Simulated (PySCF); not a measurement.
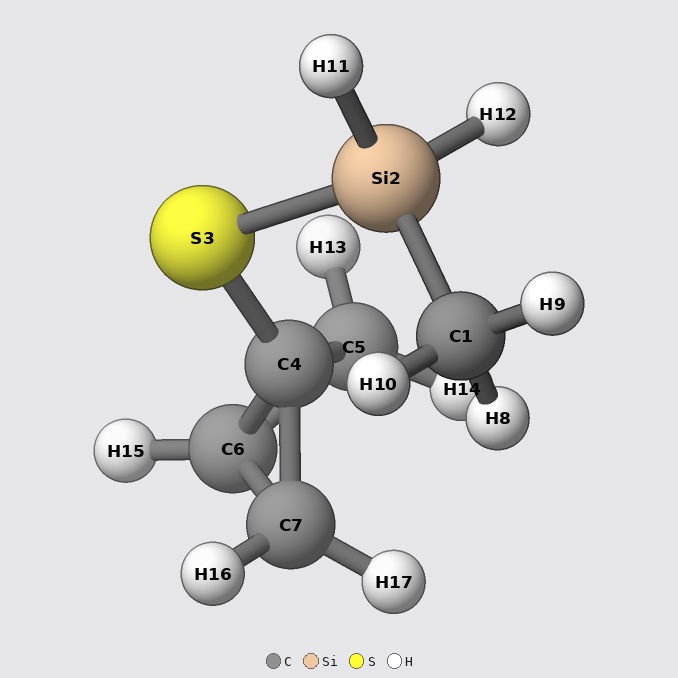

Computed geometry: PBE0-D3(BJ)/def2-SVP optimisation. No frequency run is at hand to confirm it as a minimum. Properties computed with B3LYP/pcJ-1 indirect spin-spin coupling, non-relativistic, gas phase (PySCF 2.14.0). Isotopes: 13C, 1H, 33S, 29Si.

Give the spin–spin coupling constants of these pairs, with the number of bonds between them: C1/Si2, Si2/H12, Si2/H11, Si2/S3, Si2/H8, Si2/H9, Si2/C4, Si2/H10, Si2/C6.

```json
{"pair": "C1, Si2", "bonds apart": "1", "J (Hz)": "−52.3"}
{"pair": "Si2, H12", "bonds apart": "1", "J (Hz)": "−229.1"}
{"pair": "Si2, H11", "bonds apart": "1", "J (Hz)": "−216.1"}
{"pair": "Si2, S3", "bonds apart": "1", "J (Hz)": "25.9"}
{"pair": "Si2, H8", "bonds apart": "2", "J (Hz)": "8.1"}
{"pair": "Si2, H9", "bonds apart": "2", "J (Hz)": "2.3"}
{"pair": "Si2, C4", "bonds apart": "2", "J (Hz)": "1.1"}
{"pair": "Si2, H10", "bonds apart": "2", "J (Hz)": "8.0"}
{"pair": "Si2, C6", "bonds apart": "3", "J (Hz)": "−2.5"}
```

The B3LYP/pcJ-1 indirect spin-spin coupling run behind this (17 atoms in its input) took 94 s of wall time on one thread of Arm Neoverse V1, with a peak memory of 1.3 GiB. The host was shared with other jobs.
